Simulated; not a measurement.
# H$_{4}$P$_{2}$: what the fields show

```xyz
6

P    -0.8779    0.1584   -0.6215
P     0.7525   -1.1002   -0.7466
H     1.5025   -0.1606    0.0210
H    -1.4990    0.4899    0.6151
H    -1.9696   -0.4069   -1.3027
H    -0.8832    1.4663   -1.1822
```

Geometry: r2SCAN-D4/def2-TZVP.

The calculation used isolated molecule in a Gaussian basis; Kohn-Sham density functional theory, functional PBE0.

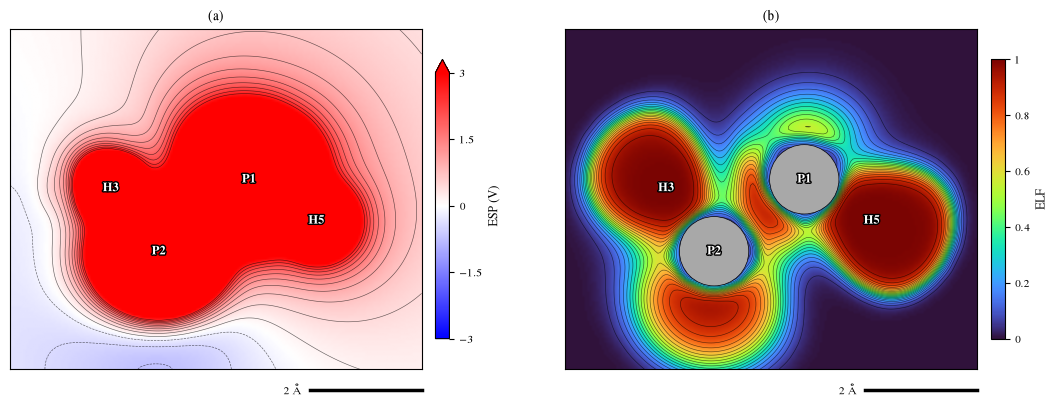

Figure 1. (a) molecular electrostatic potential; (b) ELF on the plane of atoms P2, P1 and H5. Grey discs cover the atomic cores in the ELF map.

Q: What do the fields say about this system?

A: The section cuts through P and H sites.
P–P (2.06 Å): the ELF peaks at about 0.90 between the atoms: localised, covalent bonding.
P–H (1.41 Å): the ELF climbs to about 1 towards the hydrogen, as it does in any bond to H.
The ELF also peaks beside P2, away from the bonds: lone-pair regions.
In this plane, outside the dense part of the molecule, the potential is most negative (−0.7 V) near P2.

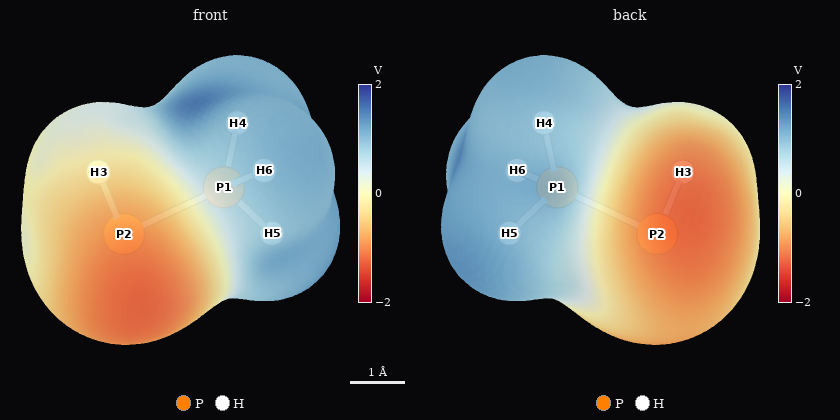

Figure 2. The electrostatic potential painted on the density surface at 0.002 e/bohr³, seen from the front and from behind; red is negative and blue positive.

Q: Describe the electrostatic potential map.

A: The most negative region (about −1.3 V) lies over P2, the most positive (about +1.5 V) over P1.

Q: How polar is the molecule by this calculation?

A: Its dipole moment is 3.24 D.

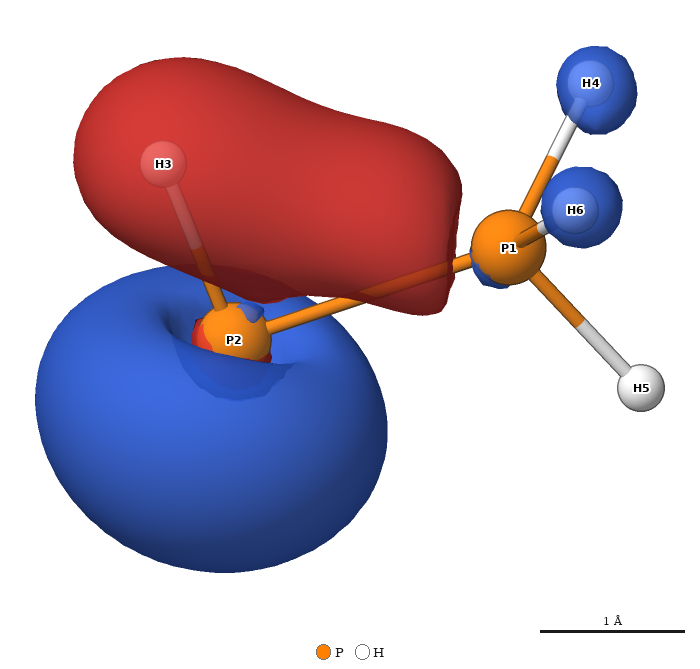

Figure 3. The HOMO−1 at ±0.15 Å⁻³ᐟ² (red and blue are the two phases), seen at a tilt.

Q: Where does this orbital lie, and at what energy?

A: By Hirshfeld shares it lies mainly on P2 (about 70 %), P1 (about 10 %) and H3 (about 10 %); largely a lone pair of P2. Its energy is −8.22 eV.

Timing: the run behind this (6 atoms in its input) needed 1.7 s on 2 threads of Arm Neoverse V2. The command was `dft run input.yaml --threads 2 --pin off --max-ram 4350MiB --events-out events.jsonl --progress --plain --runs-dir runs`. The host was shared, and the program was a development build.
